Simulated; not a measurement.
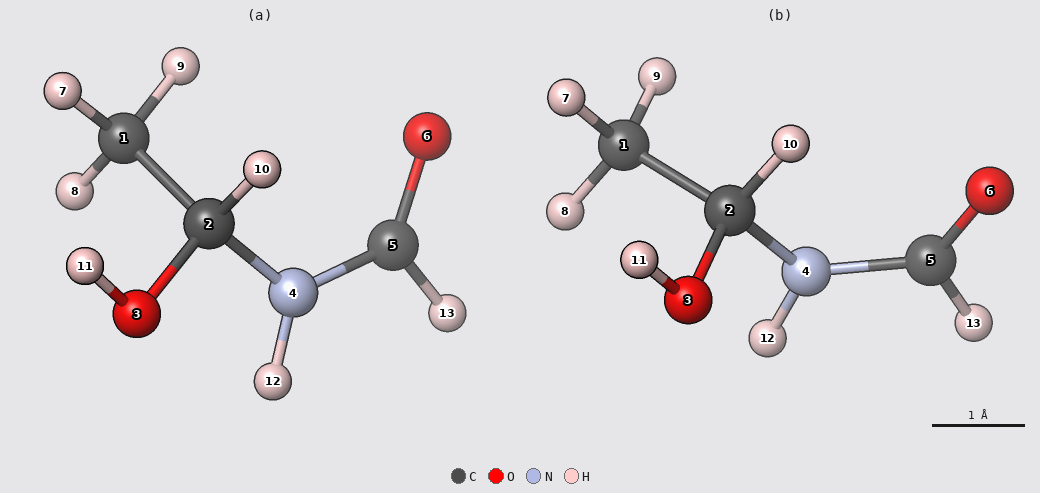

The structure of C3H7NO2 before (left) and after (right) a relaxation, at one scale.

The picture is a ball-and-stick view, seen at a tilt.

The run was meant to prepare an end point of a later path (torsion) calculation, from a guessed geometry; whether the relaxed structure still is that end point isn't judged here.

Level of theory: RKS PBE0-D4/def2-SVP. Settings: no spin polarisation; force threshold 0.015 eV/Å; at most 40 steps.

**Summarise the run.**

The relaxation stopped without meeting its thresholds, so the last structure isn't shown to be converged. It used up its limit of 40 steps. The largest move after the best rigid fit is that of O6, 1.15 Å. Largest moves by element: O 1.15 Å, H 0.94 Å, N 0.42 Å, C 0.37 Å. Among the contacts that change: C1–H9 1.172 → 1.099 Å, C1–H7 1.049 → 1.101 Å, O3–H11 1.005 → 0.964 Å, C5–O6 1.246 → 1.208 Å. Among the angles between lasting bonds that change: C1–C2–N4 118.0° → 111.4°, C2–O3–H11 103.9° → 108.2°, O3–C2–N4 103.3° → 107.2°. Among other motions, groups turn about C2–N4 by about 55°. Over 32 accepted moves (39 points after the start) the energy falls by 0.394 eV. Largest force component: 3.7 eV/Å at the start, 0.072 eV/Å at the end. The line search rejected the trial steps at points 10, 16, 21, 22, 25, 26, 32 of the run, counted from 0. The forces were under the threshold at step 13 (counted from 0), but the run went on from there.

Time and hardware: the PBE0-D4/def2-SVP relaxation behind this (13 atoms in its input) lasted 1.9 min of wall time on 2 threads of Arm Neoverse V2, with a peak memory of 0.28 GiB. Launch command: `dft run input.yaml --threads 2 --pin off --max-ram 3072MiB --backend cpu --events-out ev --progress --plain --runs-dir out`. The host was shared, and the program was a development build.
